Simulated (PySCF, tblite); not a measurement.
**C9H11P: geometry, infrared bands and NMR shifts**

Wanted: the infrared bands and NMR shifts of C9H11P (`C/C=P/c1ccc(C)cc1`), by calculation.

The runs use tblite 0.8.0 and PySCF 2.14.0, with density-fitted response routines of our own; the level of theory stands in each step. All values are computed, except where a source is named. Atoms count from 0, in the outputs and in this text.

## 1. The molecule as given

21 atoms, charge 0, multiplicity 1; geometry from: force field or distance geometry start.

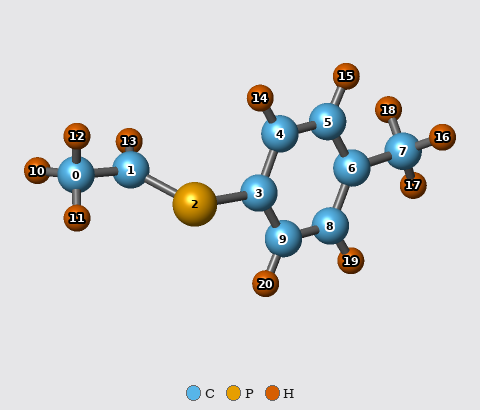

As it starts; carbon blue, phosphorus amber, hydrogen orange, atoms numbered; sticks join atoms by distance.

## 2. Geometry optimisation with GFN2-xTB

What the job is given:

```
{"job": {"kind": "relax", "xc": "GFN2-xTB", "basis": "xTB"}, "charge": 0, "multiplicity": 1}
C      4.578300     0.220800    -0.013900
C      3.121500    -0.042800     0.021200
P      1.965000     1.129300    -0.216600
C      0.185500     0.615800    -0.135200
C     -0.232100     0.142200     1.117800
C     -1.551200    -0.269500     1.258500
C     -2.385100    -0.195200     0.162400
C     -3.789300    -0.653900     0.395600
C     -1.957200     0.263800    -1.066900
C     -0.658300     0.677300    -1.216800
H      5.057200    -0.706300    -0.391800
H      4.747300     1.069200    -0.679300
H      4.905100     0.444300     1.048400
H      2.789100    -1.057500     0.232300
H      0.444500     0.103200     1.970400
H     -1.939200    -0.642000     2.216200
H     -4.313800     0.023300     1.101700
H     -4.343100    -0.841100    -0.535200
H     -3.701400    -1.627300     0.944500
H     -2.643700     0.308300    -1.893100
H     -0.288100     1.055000    -2.165800
```

The run is started by

```bash
OMP_NUM_THREADS=1 python probes_run.py task.json out
```

One launch serves the whole session: the jobs run in the order shown.

Output:

```text
step      E/eV     max force
  0    -743.57183    2.323
  1    -743.78026    1.120
  2    -743.90735    0.956
  3    -743.96590    0.503
  4    -743.99119    0.374
  5    -744.00712    0.384
  6    -744.02184    0.318
  7    -744.03790    0.290
  8    -744.05434    0.281
  9    -744.06705    0.249
 10    -744.07554    0.254
 11    -744.08215    0.195
 12    -744.08776    0.159
 13    -744.09294    0.196
 14    -744.09844    0.204
 15    -744.10468    0.258
 16    -744.11118    0.229
 17    -744.11662    0.155
 18    -744.12039    0.153
 19    -744.12329    0.126
 20    -744.12608    0.134
 21    -744.12864    0.101
 22    -744.13068    0.090
 23    -744.13250    0.086
 24    -744.13470    0.110
 25    -744.13768    0.133
 26    -744.14108    0.151
 27    -744.14402    0.119
 28    -744.14631    0.132
 29    -744.14824    0.102
 30    -744.14998    0.104
 31    -744.15139    0.086
 32    -744.15245    0.065
 33    -744.15343    0.068
 34    -744.15466    0.082
 35    -744.15627    0.101
 36    -744.15806    0.109
 37    -744.15967    0.090
 38    -744.16090    0.083
 39    -744.16172    0.068
 40    -744.16228    0.058
 41    -744.16277    0.056
 42    -744.16329    0.054
 43    -744.16385    0.060
 44    -744.16438    0.056
 45    -744.16487    0.066
 46    -744.16546    0.064
 47    -744.16629    0.076
 48    -744.16725    0.073
 49    -744.16803    0.056
 50    -744.16856    0.073
 51    -744.16899    0.071
 52    -744.16955    0.059
 53    -744.17001    0.048
 54    -744.17037    0.036
 55    -744.17061    0.032
 56    -744.17082    0.030
 57    -744.17100    0.028
 58    -744.17113    0.025
 59    -744.17123    0.028
 60    -744.17134    0.028
 61    -744.17144    0.024
 62    -744.17154    0.024
 63    -744.17164    0.021
 64    -744.17175    0.027
 65    -744.17185    0.024
 66    -744.17193    0.016
 67    -744.17197    0.014
 68    -744.17202    0.016
 69    -744.17210    0.024
 70    -744.17220    0.026
 71    -744.17230    0.025
 72    -744.17238    0.021
 73    -744.17245    0.022
 74    -744.17254    0.022
 75    -744.17264    0.024
 76    -744.17274    0.023
 77    -744.17280    0.018
 78    -744.17285    0.013
 79    -744.17288    0.012
 80    -744.17291    0.009
```

Hardware: 1 thread of Intel Xeon 6975P-C, shared host.

The steps of the relaxation: (not every step is listed)

```csv
step,energy from step 0 (eV),largest force (eV/Å)
0,0.0000,2.3232
1,-0.2084,1.1201
2,-0.3355,0.9557
3,-0.3941,0.5031
4,-0.4194,0.3741
5,-0.4353,0.3841
6,-0.4500,0.3182
7,-0.4661,0.2903
8,-0.4825,0.2815
14,-0.5266,0.2038
20,-0.5543,0.1337
26,-0.5693,0.1509
32,-0.5806,0.0647
38,-0.5891,0.0826
44,-0.5926,0.0556
50,-0.5967,0.0727
56,-0.5990,0.0295
62,-0.5997,0.0239
68,-0.6002,0.0158
74,-0.6007,0.0223
75,-0.6008,0.0237
76,-0.6009,0.0226
77,-0.6010,0.0179
78,-0.6010,0.0135
79,-0.6010,0.0124
80,-0.6011,0.0095
```

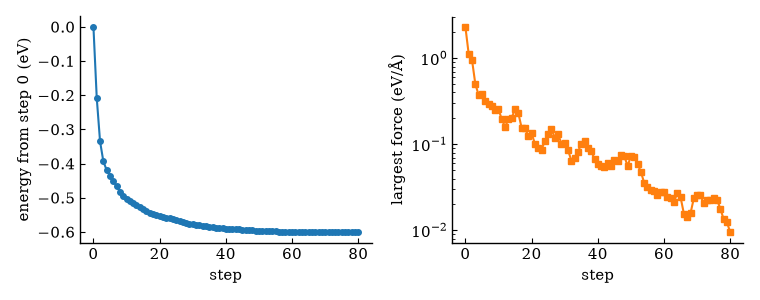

Energy and largest force along the relaxation.

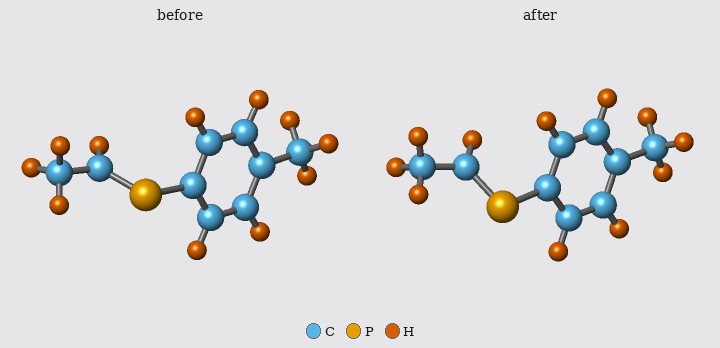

The geometry before (left) and after (right).

Distances of close pairs at the start and the end, largest changes first:

```
  bond  before (Å)  after (Å)  change (Å)
C0–H12       1.134      1.092      -0.042
C7–H18       1.121      1.088      -0.033
 P2–C3       1.854      1.829      -0.025
C7–H16       1.110      1.090      -0.020
C0–H10       1.110      1.092      -0.018
 C3–C9       1.373      1.391      +0.018
C5–H15       1.098      1.081      -0.017
C7–H17       1.099      1.087      -0.012
```

The end geometry stands in the next job.

## 3. Vibrational analysis with GFN2-xTB

What the job is given:

```
{"job": {"kind": "ir", "xc": "GFN2-xTB", "basis": "xTB"}, "charge": 0, "multiplicity": 1}
C      4.397923     0.131865     0.089983
C      2.909131     0.092178     0.087059
P      1.969854     1.299582    -0.596853
C      0.290307     0.660987    -0.255211
C     -0.081036     0.164617     0.990691
C     -1.366633    -0.289266     1.206388
C     -2.318418    -0.253471     0.192399
C     -3.714631    -0.732899     0.448201
C     -1.950096     0.260845    -1.043926
C     -0.666225     0.722255    -1.263718
H      4.805767    -0.726940    -0.446400
H      4.767105     1.043016    -0.375831
H      4.775594     0.082753     1.112992
H      2.459603    -0.781576     0.544093
H      0.640213     0.144160     1.795967
H     -1.641890    -0.675426     2.178153
H     -4.247676    -0.015766     1.073263
H     -4.264238    -0.849777    -0.482514
H     -3.702974    -1.686615     0.972526
H     -2.676783     0.301253    -1.843389
H     -0.393812     1.125168    -2.229644
```

Output:

```text
mode    cm-1     km/mol
  1     -17.9      0.49
  2      47.8      0.79
  3      84.6      0.57
  4     114.9      0.15
  5     165.0      0.52
  6     190.0      0.04
  7     248.2      0.06
  8     282.6      1.90
  9     312.0      0.34
 10     352.9      0.75
 11     366.6      0.11
 12     420.6      5.41
 13     476.9      5.72
 14     604.8      0.09
 15     630.9      3.60
 16     662.8      1.69
 17     725.3     16.92
 18     789.4     11.93
 19     827.4      1.21
 20     870.3      0.33
 21     890.9     17.98
 22     913.5      0.26
 23     925.8      0.13
 24    1005.2      1.91
 25    1007.1      4.70
 26    1008.9      5.82
 27    1031.3     11.90
 28    1049.8      1.37
 29    1120.5      3.29
 30    1141.4      1.33
 31    1158.7      3.85
 32    1200.0      4.29
 33    1247.2     24.39
 34    1274.3      1.06
 35    1319.9      0.70
 36    1330.8     38.28
 37    1398.5      0.35
 38    1399.9      2.58
 39    1404.0      4.94
 40    1472.9      4.59
 41    1476.4      6.36
 42    1481.5      4.72
 43    1485.1      3.61
 44    1486.7      2.80
 45    1569.0      0.51
 46    1597.6     13.39
 47    2967.6     24.78
 48    2988.0     43.71
 49    2998.2     26.95
 50    3015.1      8.09
 51    3026.4     24.90
 52    3032.9     25.60
 53    3042.9     22.91
 54    3060.2      4.62
 55    3061.1     32.88
 56    3072.5    100.58
 57    3074.0      8.33
```

Which atoms move in the most intense modes:

| cm⁻¹ | km/mol | atoms |
| --- | --- | --- |
| 1331 | 38.3 | C1 50 %, H13 23 % |
| 2968 | 24.8 | H10 46 %, H12 45 % |
| 2988 | 43.7 | H12 48 %, H10 47 % |
| 2998 | 26.9 | H16 88 % |
| 3026 | 24.9 | H18 89 % |
| 3033 | 25.6 | H11 88 % |
| 3061 | 32.9 | H14 49 %, H15 25 %, H20 14 % |
| 3072 | 100.6 | H15 34 %, H19 28 %, H14 18 %, H20 11 % |

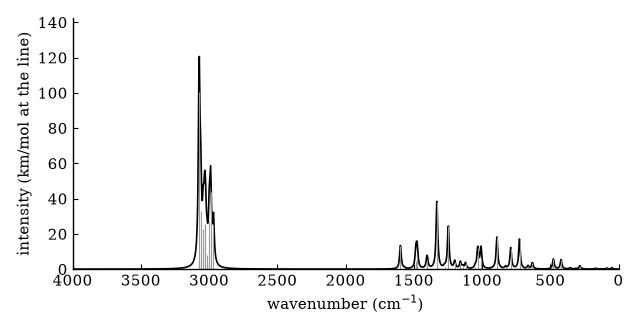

The infrared spectrum from these modes, unscaled. Lines are broadened to a width of 14 cm⁻¹ (Lorentzian).

## 4. NMR shieldings: PBE0/pcSseg-1

Same as in step 3 but for these lines:

```diff
@@ -1,2 +1,2 @@
-{"job": {"kind": "ir", "xc": "GFN2-xTB", "basis": "xTB"}, "charge": 0, "multiplicity": 1}
+{"job": {"kind": "nmr", "xc": "PBE0", "basis": "pcSseg-1"}, "charge": 0, "multiplicity": 1}
 C      4.397923     0.131865     0.089983
```

Method: GIAO PBE0/pcSseg-1 NMR shielding, non-relativistic, gas phase.

Output:

```text
coarse grid: 18224 points
cycle   1  E = -690.1838814784  dE =  1.507e+00  |g| = 4.361e-01  |ddm| = 4.504e+00
cycle   2  E = -690.1734710751  dE =  1.041e-02  |g| = 4.851e-01  |ddm| = 1.079e+00
cycle   3  E = -690.2326293737  dE = -5.916e-02  |g| = 1.259e-01  |ddm| = 5.758e-01
cycle   4  E = -690.2370242399  dE = -4.395e-03  |g| = 4.116e-02  |ddm| = 1.799e-01
cycle   5  E = -690.2374515566  dE = -4.273e-04  |g| = 1.403e-02  |ddm| = 5.598e-02
cycle   6  E = -690.2375011865  dE = -4.963e-05  |g| = 3.847e-03  |ddm| = 1.933e-02
cycle   7  E = -690.2375044411  dE = -3.255e-06  |g| = 1.687e-03  |ddm| = 6.014e-03
final grid: 171896 points
cycle   8  E = -690.2975304347  dE = -4.104e-05  |g| = 1.051e-02  |ddm| = 5.388e-02
cycle   9  E = -690.2974945503  dE =  3.588e-05  |g| = 1.534e-02  |ddm| = 2.691e-02
cycle  10  E = -690.2975570058  dE = -6.246e-05  |g| = 3.571e-03  |ddm| = 1.812e-02
cycle  11  E = -690.2975608072  dE = -3.801e-06  |g| = 3.657e-04  |ddm| = 4.253e-03
cycle  12  E = -690.2975608360  dE = -2.881e-08  |g| = 1.433e-04  |ddm| = 5.451e-04
cycle  13  E = -690.2975608405  dE = -4.435e-09  |g| = 5.911e-05  |ddm| = 1.908e-04
cycle  14  E = -690.2975608414  dE = -9.122e-10  |g| = 1.903e-05  |ddm| = 8.880e-05
converged SCF energy = -690.2975608414

GIAO shielding tensors (ppm)
atom      isotropic    diamagn.    paramagn.     s11        s22        s33       span
  0 C      160.932     243.786     -82.854    138.895    164.526    179.376     40.481
  1 C      -20.510     265.135    -285.645   -216.969      3.779    151.661    368.630
  2 P       37.578     970.505    -932.927   -318.704     45.307    386.132    704.836
  3 C       36.810     266.746    -229.936    -42.765    -14.692    167.887    210.651
  4 C       50.755     254.960    -204.205    -54.020     42.801    163.485    217.505
  5 C       52.061     254.757    -202.696    -53.906     45.246    164.843    218.749
  6 C       42.848     264.363    -221.515    -61.837     11.579    178.802    240.639
  7 C      162.929     243.000     -80.071    141.944    157.470    189.373     47.429
  8 C       53.523     253.609    -200.085    -50.366     49.858    161.078    211.444
  9 C       49.465     253.495    -204.030    -60.433     38.590    170.237    230.670
 10 H       29.184      26.306       2.879     25.498     26.932     35.122      9.623
 11 H       28.977      27.394       1.583     25.445     29.035     32.449      7.004
 12 H       29.345      26.117       3.228     25.041     27.459     35.534     10.494
 13 H       22.555      38.307     -15.752     14.603     22.525     30.538     15.936
 14 H       23.956      35.650     -11.694     19.896     22.927     29.044      9.148
 15 H       24.214      34.381     -10.168     20.444     23.371     28.826      8.382
 16 H       28.939      26.142       2.797     24.977     26.834     35.007     10.030
 17 H       29.556      27.994       1.562     24.569     29.038     35.061     10.492
 18 H       29.127      27.578       1.549     24.189     28.386     34.805     10.616
 19 H       24.292      33.397      -9.105     20.676     23.938     28.263      7.588
 20 H       24.048      33.206      -9.158     20.262     23.299     28.582      8.320
```

It took 48 s on 1 thread of Intel Xeon 6975P-C, shared host; peak memory 1.1 GiB.

The references, computed at this level on geometries of the same kind, shield at (ppm): 1H TMS 31.72, 13C TMS 186.9, 31P H3PO4 318.4. Their shielding less the atom's gives the shift. The references are single molecules in the gas phase. Atoms listed in one row are averaged.

```
        atoms                                                      environment  σ (ppm)  δ (ppm)  δ scaled to CDCl3
           C1                carbon double-bonded to a heavier main-group atom    -20.5    207.4              200.5
           C3                                      substituted aromatic carbon     36.8    150.1              144.6
           C6                                      substituted aromatic carbon     42.8    144.1              138.7
       C4, C9                                                      aromatic CH     50.1    136.8              131.6
       C5, C8                                                      aromatic CH     52.8    134.1              129.0
           C0                                                    methyl carbon    160.9     26.0               23.5
           C7                                methyl carbon on an aromatic ring    162.9     24.0               21.5
          H13  hydrogen on a carbon double-bonded to a heavier main-group atom    22.56     9.16               8.74
     H14, H20                                       hydrogen on an aromatic CH    24.00     7.72               7.38
     H15, H19                                       hydrogen on an aromatic CH    24.25     7.46               7.14
H10, H11, H12                                      hydrogen on a methyl carbon    29.17     2.55               2.51
H16, H17, H18                  hydrogen on a methyl carbon on an aromatic ring    29.21     2.51               2.47
           P2                                         phosphorus bonded to 2 C     37.6    280.8                  –
```

The scaled column applies a straight-line fit of computed shieldings to shifts measured in CDCl3 (root-mean-square error 0.16 ppm for H, 1.9 ppm for C).

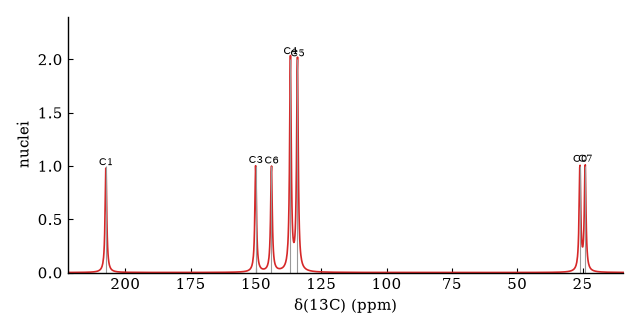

13C lines at the computed shifts, without couplings. Lines are broadened to a width of 0.73 ppm (Lorentzian).

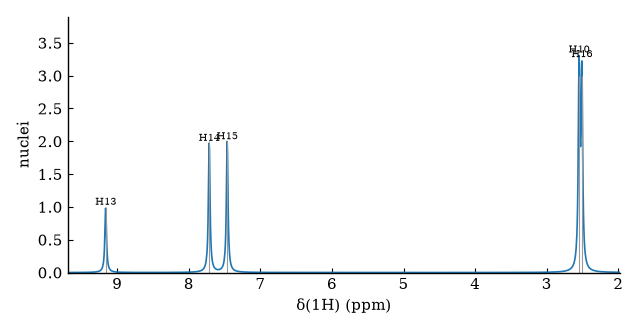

1H lines at the computed shifts, without couplings. Lines are broadened to a width of 0.03 ppm (Lorentzian).

Charges from the same density, by scheme (e):

```
 atoms  Mulliken    IAO  Hirshfeld  ESP fit
    C0     -0.21  -0.42      -0.12    -0.24
    C1     -0.49  -0.37      -0.09    -0.02
    P2      0.43   0.34       0.08    -0.21
    C3     -0.42  -0.20      -0.06     0.16
C4, C9     -0.01  -0.15      -0.05    -0.13
C5, C8     -0.01  -0.16      -0.05    -0.42
    C6     -0.34   0.02       0.01     0.45
    C7     -0.13  -0.43      -0.12    -0.56
```

ESP fit charges:

C0 -0.24; C1 -0.02; P2 -0.21; C3 0.16; C4 -0.08; C5 -0.45; C6 0.45; C7 -0.56; C8 -0.39; C9 -0.18; H10 0.09; H11 0.10; H12 0.09; H13 0.08; H14 0.13; H15 0.21; H16 0.16; H17 0.15; H18 0.15; H19 0.19; H20 0.18

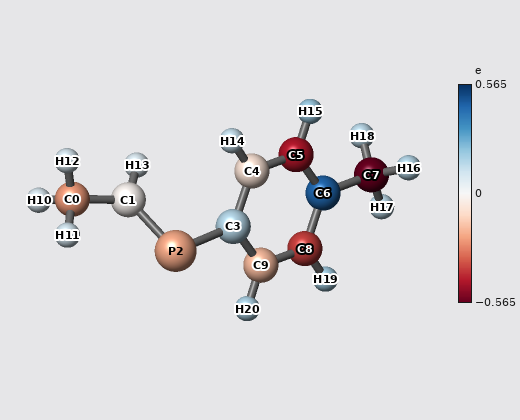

ESP fit charges, as colours on the atoms.

Mayer bond orders: C0–C1 1.06, C1–P2 1.77, P2–C3 0.95, C3–C4 1.36, C4–C5 1.46, C5–C6 1.39, C6–C7 1.07, C6–C8 1.41, C8–C9 1.45, C9–C3 1.40.

Ring of atoms C3, C4, C5, C6, C8, C9: NICS(0) -8.1, NICS(1) -11.0, NICS(1)zz -27.1 ppm.

The fields below are evaluated on a grid from the run's orbitals.

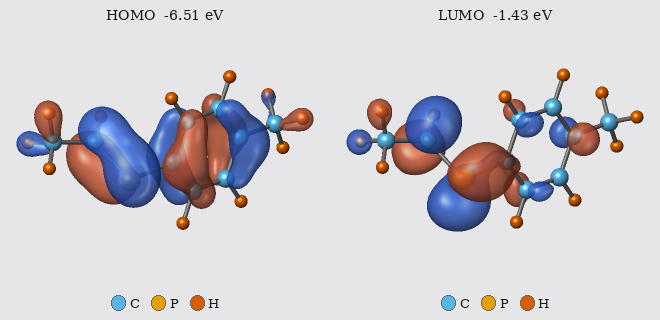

PBE0/pcSseg-1 orbitals near the gap, drawn at the value that encloses 70 % of each; the two colours are the two signs.

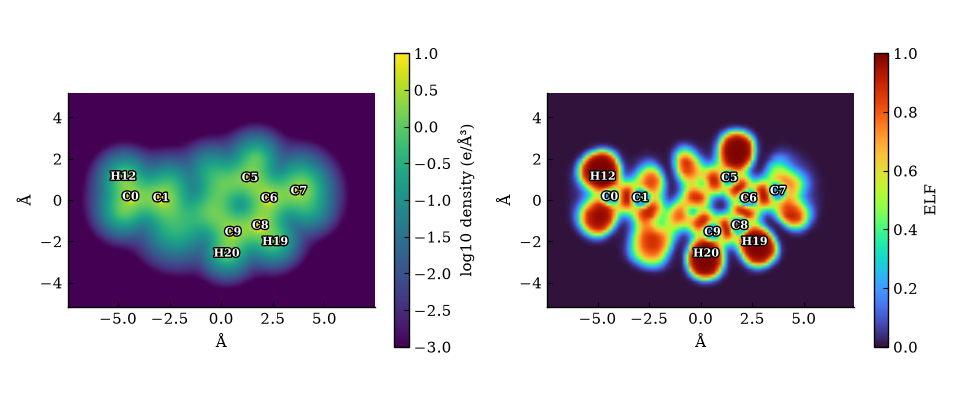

Density (left) and ELF (right) in a plane through or near 10 of the atoms.

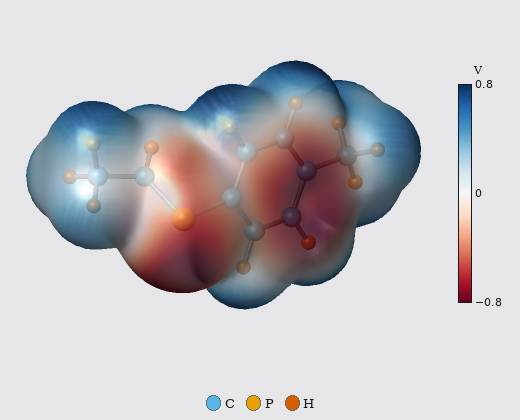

The potential that a unit positive charge feels on the 0.002 e/bohr³ surface, from -0.80 V near P2 to 0.80 V near H15.

## 5. What came out

| quantity | value |
| --- | --- |
| strongest single infrared mode (GFN2-xTB) | 3072 cm⁻¹, 101 km/mol |
| zero-point energy (GFN2-xTB) | 105.7 kcal/mol |
| 13C shifts against TMS (PBE0/pcSseg-1) | 207.4, 150.1, 144.1, 136.8, 134.1, 26.0, 24.0 ppm |
| 1H shifts against TMS (PBE0/pcSseg-1) | 9.16, 7.72, 7.46, 2.55, 2.51 ppm |
| 31P shifts against H3PO4 (PBE0/pcSseg-1) | 280.8 ppm |
| surface potential, least and greatest | -0.80 V and 0.80 V |

**Reading.** The optimisation took 80 steps and gained 0.601 eV; among the bonded pairs, C0–H12 changed most, from 1.134 to 1.092 Å. The lowest mode is slightly imaginary (18i cm⁻¹), a soft motion within the noise of the Hessian, so the minimum is not strictly shown. GFN2-xTB is a fitted tight-binding method: band positions and strengths are rough. Its intensities can rank the bands wrongly. At PBE0/pcSseg-1: Shielding is most anisotropic at P2 (span 705 ppm, paramagnetic term -933 ppm). NICS(1)zz of -27 ppm above the planar ring from C3 marks a diatropic (aromatic) ring current. By nearest atom (PBE0/pcSseg-1), the HOMO sits on C1 22 %; P2 20 % and the LUMO on P2 36 %; C1 30 %.
